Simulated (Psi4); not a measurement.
Single-point calculation of C₃H₇B

- system: C₃H₇B, SMILES C=CBC
- method: PBE/6-31G, RKS (Psi4 1.11)

The geometry comes from this level: PBE0-D4/def2-TZVP.

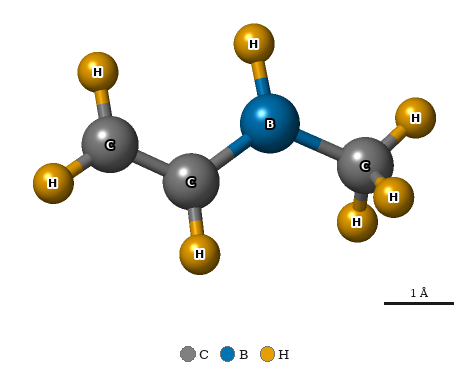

Fig. 1: The structure as given in the input (ball-and-stick view, seen at a tilt). Bond lengths as drawn: B–C 1.54 to 1.56 Å, B–H 1.20 Å, C–C 1.34 Å and C–H 1.09 to 1.10 Å.

**Input (input.inp)**
```
memory 1.6 GB

molecule molecule1 {
  0 1
  C     -1.811200     0.396800     0.970100
  C     -0.942800    -0.124700     0.097600
  B      0.556800     0.239600     0.148600
  C      1.587000    -0.368900    -0.853000
  H     -2.871700     0.158400     0.964800
  H     -1.475800     1.092700     1.734300
  H     -1.331100    -0.818800    -0.648500
  H      0.894500     1.017600     1.001800
  H      1.279900    -0.144300    -1.882900
  H      2.618100    -0.040700    -0.722200
  H      1.561700    -1.464800    -0.790200
  symmetry c1
}

set basis 6-31G
set reference rks
set puream true
set scf_type pk
set dft_radial_points 99
set dft_spherical_points 590

E, wfn = energy('pbe', return_wfn=True)
```

Run on 1 thread of Intel Xeon (Granite Rapids), 64 GiB of memory available, shared host.

Launched with:
```bash
psi4 -n 1 input.inp input.out
```

**Output**
```
Psi4 1.11 release

   => Loading Basis Set <=

    Name: 6-31G
    Role: ORBITAL
    Keyword: BASIS

         ---------------------------------------------------------
                                   SCF
                              RKS Reference
                        1 Threads,   1525 MiB Core
         ---------------------------------------------------------

  ==> Geometry <==

    Molecular point group: c1
    Full point group: C1

    Geometry (in Angstrom), charge = 0, multiplicity = 1:

       Center              X                  Y                   Z               Mass
    ------------   -----------------  -----------------  -----------------  -----------------
         C           -1.678151733834     0.373221214853     0.898577474673    12.000000000000
         C           -0.809751733834    -0.148278785147     0.026077474673    12.000000000000
         B            0.689848266166     0.216021214853     0.077077474673    11.009305360000
         C            1.720048266166    -0.392478785147    -0.924522525327    12.000000000000
         H           -2.738651733834     0.134821214853     0.893277474673     1.007825032230
         H           -1.342751733834     1.069121214853     1.662777474673     1.007825032230
         H           -1.198051733834    -0.842378785147    -0.720022525327     1.007825032230
         H            1.027548266166     0.994021214853     0.930277474673     1.007825032230
         H            1.412948266166    -0.167878785147    -1.954422525327     1.007825032230
         H            2.751148266166    -0.064278785147    -0.793722525327     1.007825032230
         H            1.694748266166    -1.488378785147    -0.861722525327     1.007825032230

  Running in c1 symmetry.

  Rotational constants: A =      1.13719  B =      0.12655  C =      0.11627 [cm^-1]
  Rotational constants: A =  34092.16703  B =   3793.98662  C =   3485.68016 [MHz]
  Nuclear repulsion =   98.722250610762131

  Charge       = 0
  Multiplicity = 1
  Electrons    = 30
  Nalpha       = 15
  Nbeta        = 15

  ==> Algorithm <==

  SCF Algorithm Type is PK.
  DIIS enabled.
  MOM disabled.
  Fractional occupation disabled.
  Guess Type is SAD.
  Energy threshold   = 1.00e-06
  Density threshold  = 1.00e-06
  Integral threshold = 1.00e-12

  ==> Primary Basis <==

  Basis Set: 6-31G
    Blend: 6-31G
    Number of shells: 34
    Number of basis functions: 50
    Number of Cartesian functions: 50
    Spherical Harmonics?: true
    Max angular momentum: 1

  ==> DFT Potential <==

   => LibXC <=

    Version 7.1.2

   => Composite Functional: PBE <=

    PBE GGA Exchange-Correlation Functional

    Deriv               =              1
    GGA                 =           TRUE
    Meta                =          FALSE

    Exchange Hybrid     =          FALSE
    MP2 Hybrid          =          FALSE

   => Exchange Functionals <=

    1.0000     XC_GGA_X_PBE

   => Correlation Functionals <=

    1.0000     XC_GGA_C_PBE

   => LibXC Density Thresholds  <==

    XC_GGA_C_PBE:  1.00E-12
    XC_GGA_X_PBE:  1.00E-15

   => Molecular Quadrature <=

    Radial Scheme          =       TREUTLER
    Pruning Scheme         =           NONE
    Nuclear Scheme         =       TREUTLER

    Blocking Scheme        =         OCTREE
    BS radius alpha        =              1
    Pruning alpha          =              1
    Radial Points          =             99
    Spherical Points       =            590
    Total Points           =         604777
    Total Blocks           =           4275
    Max Points             =            256
    Max Functions          =             49
    Weights Tolerance      =       1.00E-15

  ==> Integral Setup <==

  Using in-core PK algorithm.
   Calculation information:
      Number of atoms:                  11
      Number of AO shells:              34
      Number of primitives:             84
      Number of atomic orbitals:        50
      Number of basis functions:        50

      Integral cutoff                 1.00e-12
      Number of threads:                 1

  Performing in-core PK
  Using 1626900 doubles for integral storage.
  We computed 164032 shell quartets total.
  Whereas there are 177310 unique shell quartets.

  ==> DiskJK: Disk-Based J/K Matrices <==

    J tasked:                  Yes
    K tasked:                   No
    wK tasked:                  No
    Memory [MiB]:              377
    Schwarz Cutoff:          1E-12

  Cached 100.0% of DFT collocation blocks in 0.749 [GiB].

  Minimum eigenvalue in the overlap matrix is 6.4180466331E-03.
  Reciprocal condition number of the overlap matrix is 1.3181403720E-03.
    Using symmetric orthogonalization.

  ==> Pre-Iterations <==

  SCF Guess: Superposition of Atomic Densities via on-the-fly atomic UHF (no occupation information).

   -------------------------
    Irrep   Nso     Nmo
   -------------------------
     A         50      50
   -------------------------
    Total      50      50
   -------------------------

  ==> Iterations <==

                        Total Energy        Delta E     RMS |[F,P]|

   @RKS iter SAD:  -142.42197992092599   -1.42422e+02   0.00000e+00
   @RKS iter   1:  -142.66730067949436   -2.45321e-01   1.74677e-02 ADIIS/DIIS
   @RKS iter   2:  -142.33626532364570    3.31035e-01   2.19828e-02 ADIIS/DIIS
   @RKS iter   3:  -143.09430279172287   -7.58037e-01   2.54416e-03 ADIIS/DIIS
   @RKS iter   4:  -143.09272576987530    1.57702e-03   2.80802e-03 ADIIS/DIIS
   @RKS iter   5:  -143.10441240851043   -1.16866e-02   1.86358e-04 ADIIS/DIIS
   @RKS iter   6:  -143.10447557296979   -6.31645e-05   6.12436e-05 DIIS
   @RKS iter   7:  -143.10448181381952   -6.24085e-06   1.55802e-05 DIIS
   @RKS iter   8:  -143.10448216303180   -3.49212e-07   5.50018e-06 DIIS
   @RKS iter   9:  -143.10448220579394   -4.27621e-08   7.40723e-07 DIIS
  Energy and wave function converged.

  ==> Post-Iterations <==

   Electrons on quadrature grid:
      Ntotal   =   29.9999984865 ; deviation = -1.513e-06

    Orbital Energies [Eh]
    ---------------------

    Doubly Occupied:

       1A     -9.903041     2A     -9.873813     3A     -9.854667
       4A     -6.486437     5A     -0.694197     6A     -0.623425
       7A     -0.517031     8A     -0.436480     9A     -0.384609
      10A     -0.363297    11A     -0.347032    12A     -0.328800
      13A     -0.269339    14A     -0.258515    15A     -0.253280

    Virtual:

      16A     -0.081906    17A      0.031369    18A      0.097630
      19A      0.098412    20A      0.120573    21A      0.136799
      22A      0.157776    23A      0.171277    24A      0.210408
      25A      0.257805    26A      0.282985    27A      0.337255
      28A      0.437027    29A      0.440599    30A      0.470993
      31A      0.511257    32A      0.533190    33A      0.555409
      34A      0.610082    35A      0.626220    36A      0.661976
      37A      0.689867    38A      0.712500    39A      0.825392
      40A      0.842328    41A      0.877324    42A      0.890843
      43A      0.909464    44A      0.918221    45A      0.936148
      46A      0.990728    47A      1.015680    48A      1.156351
      49A      1.262348    50A      1.360609

    Final Occupation by Irrep:
              A
    DOCC [    15 ]
    NA   [    15 ]
    NB   [    15 ]

  @RKS Final Energy:  -143.10448220579394

   => Energetics <=

    Nuclear Repulsion Energy =             98.7222506107621314
    One-Electron Energy =                -386.2096942315623096
    Two-Electron Energy =                 167.0930913814381711
    DFT Exchange-Correlation Energy =     -22.7101299664319498
    Empirical Dispersion Energy =           0.0000000000000000
    VV10 Nonlocal Energy =                  0.0000000000000000
    Total Energy =                       -143.1044822057939427

Computation Completed

Properties will be evaluated at   0.000000,   0.000000,   0.000000 [a0]

Properties computed using the SCF density matrix

 Multipole Moments:

 ------------------------------------------------------------------------------------
     Multipole            Electronic (a.u.)      Nuclear  (a.u.)        Total (a.u.)
 ------------------------------------------------------------------------------------

 L = 1.  Multiply by 2.5417464519 to convert [e a0] to [Debye]
 Dipole X            :         -1.1447562            0.8485777           -0.2961785
 Dipole Y            :          0.3964912           -0.5481407           -0.1516494
 Dipole Z            :          0.7620587           -0.8643149           -0.1022562
 Magnitude           :                                                    0.3481028

 ------------------------------------------------------------------------------------

	total time  =          8 seconds =       0.13 minutes

    Psi4 run time: 0:00:07.90
```

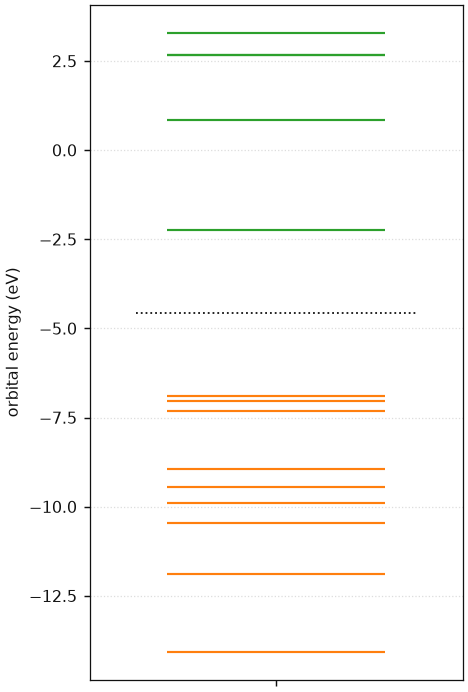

Fig. 2: Orbital energies near the frontier; the dotted line parts filled from empty levels, and levels within 0.02 eV of each other stand side by side. Highest filled −6.89 eV, lowest empty −2.23 eV, 4.66 eV apart.

**Summary**

- outcome: converged
- total energy: −143.104482 hartree
- basis functions: 50
- HOMO: −6.89 eV
- LUMO: −2.23 eV
- dipole moment: 0.88 D
- wall time: 9 s
- peak memory: 1 GiB
